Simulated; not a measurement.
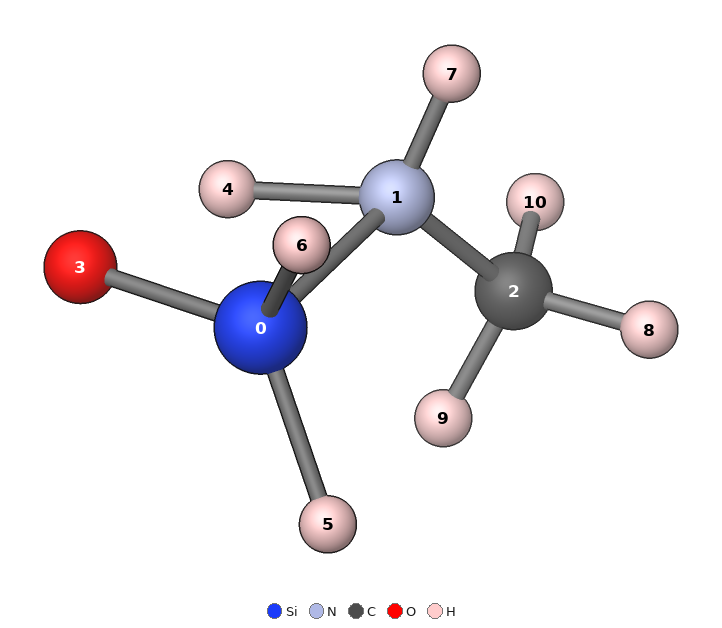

The picture shows the input geometry. Atoms are numbered from 0, in the order of the input.

Input:

```yaml
crystal:
  periodic: [false, false, false]
  atoms:
    - {symbol: Si, position_ang: [-1.077726, 0.716427, 0.779800]}
    - {symbol: N, position_ang: [0.314807, -0.414243, 0.297999]}
    - {symbol: C, position_ang: [0.766702, -0.554844, -1.083538]}
    - {symbol: O, position_ang: [0.024068, 1.628572, 1.459319]}
    - {symbol: H, position_ang: [0.720664, 0.560982, 0.934211]}
    - {symbol: H, position_ang: [-1.752235, 1.140002, -0.478545]}
    - {symbol: H, position_ang: [-2.039305, -0.059296, 1.611144]}
    - {symbol: H, position_ang: [0.386536, -1.283417, 0.814749]}
    - {symbol: H, position_ang: [0.132103, -1.241541, -1.647870]}
    - {symbol: H, position_ang: [0.727803, 0.422112, -1.567384]}
    - {symbol: H, position_ang: [1.796585, -0.914756, -1.119984]}
basis:
  gaussian: {orbitals: def2-TZVP}
hamiltonian: {xc: pbe0, dispersion: d4}
phonons: {temperatures: {t_min: 298.15, t_max: 900, t_step: 200}}
```

What the program printed (its end):

```
mean field -12559.50607733 eV, -461.5533352029 hartree, gradient 2.8e-6 eV, S^2 0.000000; 0 other end points of the search recorded, 0 dependent functions left out
the calculation of the forces begins
reference -12559.50610741 eV, -461.5533363082 hartree; 21, 21 occupied and 151, 151 virtual orbitals, 1062 factors
WARN: phonons: modes at or below zero, which the zero-point energy, F, S and C_V leave out: 1, the lowest at -1379.45 cm⁻¹. A minimum has none, and a first-order saddle one
Total energy: -12559.66845412 eV, -461.5593024397 hartree
Atom 0 at    -1.077726     0.716427     0.779800 Å, force     0.000617    -0.000114     0.000030 eV/Å
Atom 1 at     0.314807    -0.414243     0.297999 Å, force     0.000140     0.000386    -0.000041 eV/Å
Atom 2 at     0.766702    -0.554844    -1.083538 Å, force    -0.000155     0.000188     0.000736 eV/Å
Atom 3 at     0.024068     1.628572     1.459319 Å, force    -0.000540    -0.000422    -0.000135 eV/Å
Atom 4 at     0.720664     0.560982     0.934211 Å, force     0.000100     0.000183    -0.000291 eV/Å
Atom 5 at    -1.752235     1.140002    -0.478545 Å, force     0.000148    -0.000119    -0.000204 eV/Å
Atom 6 at    -2.039305    -0.059296     1.611144 Å, force    -0.000095     0.000038    -0.000027 eV/Å
Atom 7 at     0.386536    -1.283417     0.814749 Å, force     0.000135    -0.000330     0.000278 eV/Å
Atom 8 at     0.132103    -1.241541    -1.647870 Å, force    -0.000537     0.000409    -0.000104 eV/Å
Atom 9 at     0.727803     0.422112    -1.567384 Å, force     0.000034    -0.000012    -0.000156 eV/Å
Atom 10 at     1.796585    -0.914756    -1.119984 Å, force     0.000152    -0.000206    -0.000087 eV/Å
Dipole moment:     0.082472    -0.846330    -0.521669 e Å
Vibrations: -1379.45 131.52 194.57 240.62 511.08 575.31 656.91 681.91 792.50 866.60 983.97 1057.61 1090.84 1112.38 1155.67 1348.18 1457.21 1473.94 1493.07 1508.99 1980.60 2199.44 2208.46 3054.30 3126.68 3142.42 3553.01 cm⁻¹, zero-point energy 2.268773 eV
```

Time and hardware: the PBE0-D4/def2-TZVP vibrational analysis behind this (11 atoms in its input) needed 1.8 min on 4 threads (processor not recorded). The program was a development build.
